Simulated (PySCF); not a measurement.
# NbF4⁺: changing the method

Starting from one script, swap the method and compare what comes out for NbF4⁺.

Program: PySCF 2.14.0. Level of theory: each script names its method and basis. These are calculated values, not measurements.

1 further run of the same task is left out (it didn't finish).

## 1. Starting geometry

NbF4⁺: 5 atoms, charge 1, spin multiplicity 1.

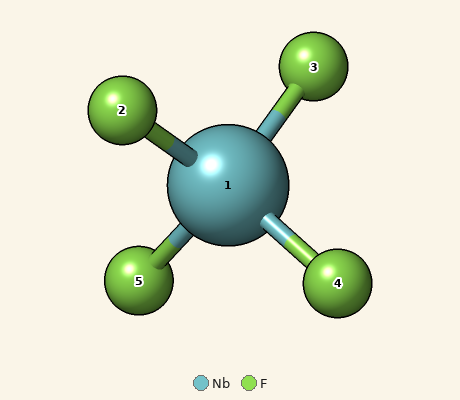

As it starts; niobium teal, fluorine green; atoms are numbered from 1 in the order of the file.

## 2. The run that the others are compared with

Input file input.py:

```python
from pyscf import gto, scf, mp

mol = gto.M(
    atom='Nb 0 0 0; F 0.0013 1.4591 -1.0317; F 0 -1.4591 -1.0317; F 1.4584 -0.0007 1.0327; F -1.4597 0.0007 1.0308',
    basis='3-21g',
    charge=1,
    spin=0,
    verbose=4,
)
mf = scf.RHF(mol)
mf.level_shift = 0.3
mf = mf.newton()
mf.kernel()
mp.MP2(mf, frozen=18).kernel()
mf.dip_moment()
print('orbital energies (hartree):', mf.mo_energy[..., max(0, mol.nelec[1]-3):mol.nelec[0]+3].round(4))
```

Run with:

```bash
> OMP_NUM_THREADS=1 python input.py
```

Log:

```text
PySCF version 2.14.0

[INPUT] verbose = 4
[INPUT] num. atoms = 5
[INPUT] num. electrons = 76
[INPUT] charge = 1
[INPUT] spin (= nelec alpha-beta = 2S) = 0
[INPUT] symmetry False subgroup None
[INPUT] Mole.unit = angstrom
[INPUT] Symbol           X                Y                Z      unit          X                Y                Z       unit  Magmom
[INPUT]  1 Nb     0.000000000000   0.000000000000   0.000000000000 AA    0.000000000000   0.000000000000   0.000000000000 Bohr   0.0
[INPUT]  2 F      0.001300000000   1.459100000000  -1.031700000000 AA    0.002456643962   2.757299388353  -1.949630442714 Bohr   0.0
[INPUT]  3 F      0.000000000000  -1.459100000000  -1.031700000000 AA    0.000000000000  -2.757299388353  -1.949630442714 Bohr   0.0
[INPUT]  4 F      1.458400000000  -0.000700000000   1.032700000000 AA    2.755976580066  -0.001322808287   1.951520168838 Bohr   0.0
[INPUT]  5 F     -1.459700000000   0.000700000000   1.030800000000 AA   -2.758433224028   0.001322808287   1.947929689202 Bohr   0.0

nuclear repulsion = 525.213905314807
number of shells = 34
number of NR pGTOs = 141
number of NR cGTOs = 72
basis = 3-21g
ecp = {}

******** <class 'pyscf.soscf.newton_ah.SecondOrderRHF'> ********
method = SecondOrderRHF
initial guess = minao
damping factor = 0
level_shift factor = 0.3
DIIS = <class 'pyscf.scf.diis.CDIIS'>
diis_start_cycle = 1
diis_space = 8
diis_damp = 0
SCF conv_tol = 1e-09
SCF conv_tol_grad = None
SCF max_cycles = 50
direct_scf = True
direct_scf_tol = 1e-13
******** <class 'pyscf.scf.hf.RHF'> Newton solver flags ********
SCF tol = 1e-09
conv_tol_grad = None
max. SCF cycles = 50
direct_scf = True
direct_scf_tol = 1e-13
max_cycle_inner = 12
max_stepsize = 0.05
ah_start_tol = 1e+09
ah_level_shift = 0
ah_conv_tol = 1e-12
ah_lindep = 1e-14
ah_start_cycle = 1
ah_max_cycle = 40
ah_grad_trust_region = 2.5
kf_interval = 4
kf_trust_region = 5
canonicalization = True
Set conv_tol_grad to 3.16228e-05
Initial guess from minao.
Initial guess E= -4130.91595025019  |g|= 0.996705
macro= 0  E= -4131.15312490589  delta_E= -0.237175  |g|= 0.996705  2 KF 6 JK
macro= 1  E= -4131.15770715921  delta_E= -0.00458225  |g|= 0.0207516  3 KF 9 JK
macro= 2  E= -4131.15770732604  delta_E= -1.66827e-07  |g|= 0.000131402  2 KF 7 JK
macro= 3  E= -4131.15770732605  delta_E= -5.45697e-12  |g|= 4.19163e-06  1 KF 2 JK
Canonicalize SCF orbitals
macro X = 4  E=-4131.15770732605  |g|= 4.19163e-06  total 9 KF 29 JK
converged SCF energy = -4131.15770732605

******** <class 'pyscf.mp.mp2.RMP2'> ********
nocc = 20, nmo = 54
frozen orbitals 18
E(RMP2) = -4131.93382460125  E_corr = -0.776117275202059
E(SCS-RMP2) = -4131.89059938886  E_corr = -0.732892062814193
E_corr(same-spin) = -0.228979231648012
E_corr(oppo-spin) = -0.547138043554046

WARN: System has nonzero charge 1; the dipole moment is origin-dependent.
Location of origin: [0. 0. 0.]

Dipole moment(X, Y, Z, Debye): -0.00010, -0.00000, -0.00013
orbital energies (hartree): [-0.9123 -0.9123 -0.9123 -0.2841 -0.2841 -0.2067]
```

Wall time 2.4 s (1 thread of Arm Neoverse N1, shared host); peak memory 0.16 GiB.

Base result: E(SCF) = -4131.157707 Eh, 4 macro-iterations, E(MP2) − E(SCF) = -0.77612 Eh.

No relativity is included for the heavy element. The dipole of an ion depends on the origin.

## 3. Stability test

Edit 1 changes step after the SCF: mp2 → stability.

input.py, as its differences from that of step 2:

```diff
@@ -1,2 +1,2 @@
-from pyscf import gto, scf, mp
+from pyscf import gto, scf
 
@@ -13,3 +13,3 @@
 mf.kernel()
-mp.MP2(mf, frozen=18).kernel()
+mf.stability(internal=True, external=True)
 mf.dip_moment()
```

Run with:

```bash
> OMP_NUM_THREADS=1 python input.py
```

Log:

```text
[... 59 set-up lines left out, the same as in an earlier log ...]
macro= 0  E= -4131.15312490589  delta_E= -0.237175  |g|= 0.996705  2 KF 6 JK
macro= 1  E= -4131.15770715921  delta_E= -0.00458225  |g|= 0.0207516  3 KF 9 JK
macro= 2  E= -4131.15770732604  delta_E= -1.66827e-07  |g|= 0.000131402  2 KF 7 JK
macro= 3  E= -4131.15770732605  delta_E= -5.45697e-12  |g|= 4.19163e-06  1 KF 2 JK
Canonicalize SCF orbitals
macro X = 4  E=-4131.15770732605  |g|= 4.19163e-06  total 9 KF 29 JK
converged SCF energy = -4131.15770732605
rhf_internal: lowest eigs of H = [1.13996793 1.14018905 1.14296946]
<class 'pyscf.soscf.newton_ah.SecondOrderRHF'> wavefunction is stable in the internal stability analysis
rhf_real2complex: lowest eigs of H = [0.278674   0.27874484 0.28163565]
<class 'pyscf.soscf.newton_ah.SecondOrderRHF'> wavefunction is stable in the real -> complex stability analysis
rhf_external: lowest eigs of H = [0.21176743 0.21177875 0.2118058 ]
<class 'pyscf.soscf.newton_ah.SecondOrderRHF'> wavefunction is stable in the RHF/RKS -> UHF/UKS stability analysis

WARN: System has nonzero charge 1; the dipole moment is origin-dependent.
Location of origin: [0. 0. 0.]

Dipole moment(X, Y, Z, Debye): -0.00010, -0.00000, -0.00013
orbital energies (hartree): [-0.9123 -0.9123 -0.9123 -0.2841 -0.2841 -0.2067]
```

Wall time 6.5 s (1 thread of Arm Neoverse N1, shared host).

Result: E(SCF) = -4131.157707 Eh (no change), 4 macro-iterations, internal stable; real -> complex stable; RHF/RKS -> UHF/UKS stable.

## 4. Geometry optimisation

Edit 2 changes step after the SCF: mp2 → optimize.

Input file input.py:

```python
from pyscf import gto, scf
from scipy.optimize import minimize

mol = gto.M(
    atom='Nb 0 0 0; F 0.0013 1.4591 -1.0317; F 0 -1.4591 -1.0317; F 1.4584 -0.0007 1.0327; F -1.4597 0.0007 1.0308',
    basis='3-21g',
    charge=1,
    spin=0,
    verbose=4,
)
mf = scf.RHF(mol)
mf.level_shift = 0.3
mf = mf.newton()
mf.kernel()
g = mf.nuc_grad_method()
scan = g.as_scanner()
def energy_and_gradient(x):
    e, de = scan(mol.set_geom_(x.reshape(-1, 3), unit='bohr', inplace=False))
    print('step: E =', e, ' geometry (angstrom) =', (x*0.529177210903).round(5).tolist())
    return e, de.ravel()
res = minimize(energy_and_gradient, mol.atom_coords().ravel(), jac=True, method='BFGS', options={'gtol': 3e-4, 'maxiter': 30})
print(res.message)
mol_eq = mol.set_geom_(res.x.reshape(-1, 3), unit='bohr', inplace=False)
print('optimised geometry (angstrom)')
print(mol_eq.tostring('raw'))
print('orbital energies (hartree):', mf.mo_energy[..., max(0, mol.nelec[1]-3):mol.nelec[0]+3].round(4))
```

Run with:

```bash
> OMP_NUM_THREADS=1 python input.py
```

Log:

```text
[... 59 set-up lines left out, the same as in an earlier log ...]
macro= 0  E= -4131.15312490589  delta_E= -0.237175  |g|= 0.996705  2 KF 6 JK
macro= 1  E= -4131.15770715921  delta_E= -0.00458225  |g|= 0.0207516  3 KF 9 JK
macro= 2  E= -4131.15770732604  delta_E= -1.66827e-07  |g|= 0.000131402  2 KF 7 JK
macro= 3  E= -4131.15770732605  delta_E= -5.45697e-12  |g|= 4.19163e-06  1 KF 2 JK
Canonicalize SCF orbitals
macro X = 4  E=-4131.15770732605  |g|= 4.19163e-06  total 9 KF 29 JK
converged SCF energy = -4131.15770732605
Create scanner for <class 'pyscf.grad.rhf.Gradients'>
Create scanner for <class 'pyscf.soscf.newton_ah.SecondOrderRHF'>

WARN: Mole.unit (angstrom) is changed to bohr

New geometry
   1 Nb     0.000000000000   0.000000000000   0.000000000000 AA    0.000000000000   0.000000000000   0.000000000000 Bohr
   2 F      0.001300000000   1.459100000000  -1.031700000000 AA    0.002456643962   2.757299388353  -1.949630442714 Bohr
   3 F      0.000000000000  -1.459100000000  -1.031700000000 AA    0.000000000000  -2.757299388353  -1.949630442714 Bohr
   4 F      1.458400000000  -0.000700000000   1.032700000000 AA    2.755976580066  -0.001322808287   1.951520168838 Bohr
   5 F     -1.459700000000   0.000700000000   1.030800000000 AA   -2.758433224028   0.001322808287   1.947929689202 Bohr

******** <class 'pyscf.scf.hf.SecondOrderRHF_Scanner'> ********
method = SecondOrderRHF_Scanner
initial guess = minao
damping factor = 0
level_shift factor = 0.3
DIIS = <class 'pyscf.scf.diis.CDIIS'>
diis_start_cycle = 1
diis_space = 8
diis_damp = 0
SCF conv_tol = 1e-09
SCF conv_tol_grad = None
SCF max_cycles = 50
direct_scf = True
direct_scf_tol = 1e-13
******** <class 'pyscf.scf.hf.RHF'> Newton solver flags ********
SCF tol = 1e-09
conv_tol_grad = None
max. SCF cycles = 50
direct_scf = True
direct_scf_tol = 1e-13
max_cycle_inner = 12
max_stepsize = 0.05
ah_start_tol = 1e+09
ah_level_shift = 0
ah_conv_tol = 1e-12
ah_lindep = 1e-14
ah_start_cycle = 1
ah_max_cycle = 40
ah_grad_trust_region = 2.5
kf_interval = 4
kf_trust_region = 5
canonicalization = True
Set conv_tol_grad to 3.16228e-05
  HOMO = -0.912256525500984  LUMO = -0.284133669922039  gap/eV = 17.09209
Initial guess E= -4131.15770732606  |g|= 1.22145e-06
macro= 0  E= -4131.15770732607  delta_E= -1.45519e-11  |g|= 1.22145e-06  1 KF 2 JK
Canonicalize SCF orbitals
macro X = 1  E=-4131.15770732607  |g|= 1.22145e-06  total 2 KF 4 JK
converged SCF energy = -4131.15770732607

******** <class 'pyscf.grad.rhf.Gradients_Scanner'> for <class 'pyscf.scf.hf.SecondOrderRHF_Scanner'> ********
unit = Eh/Bohr
--------------- SecondOrderRHF_Scanner gradients ---------------
         x                y                z
0 Nb    -0.0000245716    -0.0000003148     0.0000069331
1 F     0.0000036412     0.0053904292    -0.0038102859
2 F     0.0000008152    -0.0053900979    -0.0038100473
3 F     0.0053912671    -0.0000035783     0.0038191337
4 F    -0.0053711520     0.0000035618     0.0037942665
----------------------------------------------
step: E = -4131.157707326072  geometry (angstrom) = [0.0, 0.0, 0.0, 0.0013, 1.4591, -1.0317, 0.0, -1.4591, -1.0317, 1.4584, -0.0007, 1.0327, -1.4597, 0.0007, 1.0308]

WARN: Mole.unit (angstrom) is changed to bohr

New geometry
   1 Nb     0.000013002710   0.000000166603  -0.000003668823 AA    0.000024571561   0.000000314833  -0.000006933070 Bohr
   2 F      0.001298073134   1.456247507702  -1.029683683519 AA    0.002453002713   2.751908959138  -1.945820156784 Bohr
   3 F     -0.000000431396  -1.456247683010  -1.029683809778 AA   -0.000000815220  -2.751909290421  -1.945820395378 Bohr
   4 F      1.455547064311  -0.000698106451   1.030679001500 AA    2.750585312963  -0.001319229999   1.947701035176 Bohr
   5 F     -1.456857708759   0.000698115156   1.028792160619 AA   -2.753062072017   0.001319246448   1.944135422669 Bohr

******** <class 'pyscf.scf.hf.SecondOrderRHF_Scanner'> ********
method = SecondOrderRHF_Scanner
initial guess = minao
damping factor = 0
level_shift factor = 0.3
DIIS = <class 'pyscf.scf.diis.CDIIS'>
diis_start_cycle = 1
diis_space = 8
diis_damp = 0
SCF conv_tol = 1e-09
SCF conv_tol_grad = None
SCF max_cycles = 50
direct_scf = True
direct_scf_tol = 1e-13
******** <class 'pyscf.scf.hf.RHF'> Newton solver flags ********
SCF tol = 1e-09
conv_tol_grad = None
max. SCF cycles = 50
direct_scf = True
direct_scf_tol = 1e-13
max_cycle_inner = 12
max_stepsize = 0.05
ah_start_tol = 1e+09
ah_level_shift = 0
ah_conv_tol = 1e-12
ah_lindep = 1e-14
ah_start_cycle = 1
ah_max_cycle = 40
ah_grad_trust_region = 2.5
kf_interval = 4
kf_trust_region = 5
canonicalization = True
Set conv_tol_grad to 3.16228e-05
  HOMO = -0.912254394578214  LUMO = -0.282161447759713  gap/eV = 17.14570
Initial guess E= -4131.15783183597  |g|= 0.00248462
macro= 0  E= -4131.15783400831  delta_E= -2.17234e-06  |g|= 0.000364739  2 KF 8 JK
macro= 1  E= -4131.15783400832  delta_E= -8.18545e-12  |g|= 4.20332e-06  1 KF 2 JK
Canonicalize SCF orbitals
macro X = 2  E=-4131.15783400832  |g|= 4.20332e-06  total 4 KF 13 JK
converged SCF energy = -4131.15783400832

******** <class 'pyscf.grad.rhf.Gradients_Scanner'> for <class 'pyscf.scf.hf.SecondOrderRHF_Scanner'> ********
unit = Eh/Bohr
--------------- SecondOrderRHF_Scanner gradients ---------------
         x                y                z
0 Nb     0.0000044259     0.0000000562    -0.0000027366
1 F     0.0000003696     0.0024464571    -0.0017284742
2 F     0.0000001417    -0.0024464925    -0.0017284829
3 F     0.0024415045    -0.0000021589     0.0017310524
4 F    -0.0024464417     0.0000021381     0.0017286413
----------------------------------------------
step: E = -4131.157834008315  geometry (angstrom) = [1e-05, 0.0, -0.0, 0.0013, 1.45625, -1.02968, -0.0, -1.45625, -1.02968, 1.45555, -0.0007, 1.03068, -1.45686, 0.0007, 1.02879]

WARN: Mole.unit (angstrom) is changed to bohr

New geometry
   1 Nb     0.000008713102   0.000000112090  -0.000001016429 AA    0.000016465377   0.000000211819  -0.000001920772 Bohr
   2 F      0.001297714914   1.453876317828  -1.028008387189 AA    0.002452325774   2.747428059686  -1.942654305543 Bohr
   3 F     -0.000000568729  -1.453876458791  -1.028008505007 AA   -0.000001074743  -2.747428326067  -1.942654528187 Bohr
   4 F      1.453180674544  -0.000696014002   1.029001206228 AA    2.746113484399  -0.001315275842   1.944530461619 Bohr
   5 F     -1.454486533830   0.000696042874   1.027116702397 AA   -2.748581200807   0.001315330403   1.940969265496 Bohr

******** <class 'pyscf.scf.hf.SecondOrderRHF_Scanner'> ********
method = SecondOrderRHF_Scanner
initial guess = minao
damping factor = 0
level_shift factor = 0.3
DIIS = <class 'pyscf.scf.diis.CDIIS'>
diis_start_cycle = 1
diis_space = 8
diis_damp = 0
SCF conv_tol = 1e-09
SCF conv_tol_grad = None
SCF max_cycles = 50
direct_scf = True
direct_scf_tol = 1e-13
******** <class 'pyscf.scf.hf.RHF'> Newton solver flags ********
SCF tol = 1e-09
conv_tol_grad = None
max. SCF cycles = 50
direct_scf = True
direct_scf_tol = 1e-13
max_cycle_inner = 12
max_stepsize = 0.05
ah_start_tol = 1e+09
ah_level_shift = 0
ah_conv_tol = 1e-12
ah_lindep = 1e-14
ah_start_cycle = 1
ah_max_cycle = 40
ah_grad_trust_region = 2.5
kf_interval = 4
kf_trust_region = 5
canonicalization = True
Set conv_tol_grad to 3.16228e-05
  HOMO = -0.912713984956963  LUMO = -0.280743507512912  gap/eV = 17.19679
Initial guess E= -4131.15786483111  |g|= 0.00210444
macro= 0  E= -4131.15786637076  delta_E= -1.53965e-06  |g|= 0.000301907  2 KF 8 JK
macro= 1  E= -4131.15786637077  delta_E= -9.09495e-12  |g|= 2.73131e-06  1 KF 2 JK
Canonicalize SCF orbitals
macro X = 2  E=-4131.15786637077  |g|= 2.73131e-06  total 4 KF 13 JK
converged SCF energy = -4131.15786637077

******** <class 'pyscf.grad.rhf.Gradients_Scanner'> for <class 'pyscf.scf.hf.SecondOrderRHF_Scanner'> ********
unit = Eh/Bohr
--------------- SecondOrderRHF_Scanner gradients ---------------
         x                y                z
0 Nb    -0.0000037988    -0.0000000480     0.0000000345
1 F    -0.0000015562    -0.0000413726     0.0000304730
2 F     0.0000003733     0.0000414381     0.0000305310
3 F    -0.0000427427    -0.0000009334    -0.0000283963
4 F     0.0000477245     0.0000009158    -0.0000326423
----------------------------------------------
step: E = -4131.157866370767  geometry (angstrom) = [1e-05, 0.0, -0.0, 0.0013, 1.45388, -1.02801, -0.0, -1.45388, -1.02801, 1.45318, -0.0007, 1.029, -1.45449, 0.0007, 1.02712]
Optimization terminated successfully.

WARN: Mole.unit (angstrom) is changed to bohr

New geometry
   1 Nb     0.000008713102   0.000000112090  -0.000001016429 AA    0.000016465377   0.000000211819  -0.000001920772 Bohr
   2 F      0.001297714914   1.453876317828  -1.028008387189 AA    0.002452325774   2.747428059686  -1.942654305543 Bohr
   3 F     -0.000000568729  -1.453876458791  -1.028008505007 AA   -0.000001074743  -2.747428326067  -1.942654528187 Bohr
   4 F      1.453180674544  -0.000696014002   1.029001206228 AA    2.746113484399  -0.001315275842   1.944530461619 Bohr
   5 F     -1.454486533830   0.000696042874   1.027116702397 AA   -2.748581200807   0.001315330403   1.940969265496 Bohr
optimised geometry (angstrom)
Nb          0.00000871        0.00000011       -0.00000102
F           0.00129771        1.45387632       -1.02800839
F          -0.00000057       -1.45387646       -1.02800851
F           1.45318067       -0.00069601        1.02900121
F          -1.45448653        0.00069604        1.02711670
orbital energies (hartree): [-0.9123 -0.9123 -0.9123 -0.2841 -0.2841 -0.2067]
```

Wall time 14 s (1 thread of Arm Neoverse N1, shared host); peak memory 0.17 GiB.

This run: at the starting geometry E(SCF) = -4131.157707 Eh (no change), 4 macro-iterations; the optimisation lowers the energy by 0.004 eV.

Along the way:

```csv
step,energy from step 1 (hartree)
1,0.000000
2,-0.000127
3,-0.000159
```

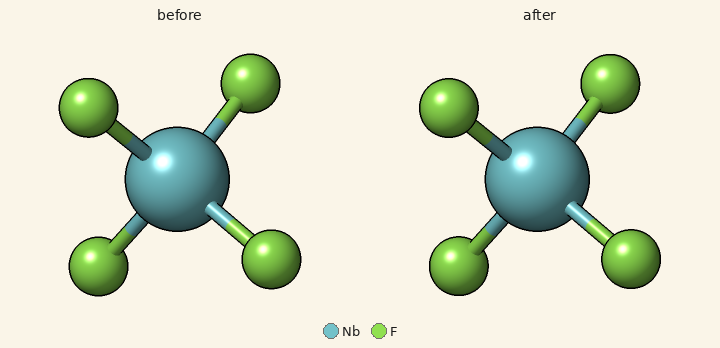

The geometry before (left) and after (right).

Distances of close pairs at the start and the end, largest changes first:

```csv
bond,before (Å),after (Å),change (Å)
Nb1–F4,1.787,1.781,-0.006
Nb1–F2,1.787,1.781,-0.006
Nb1–F3,1.787,1.781,-0.006
Nb1–F5,1.787,1.781,-0.006
```

[end of part 1 of 2]
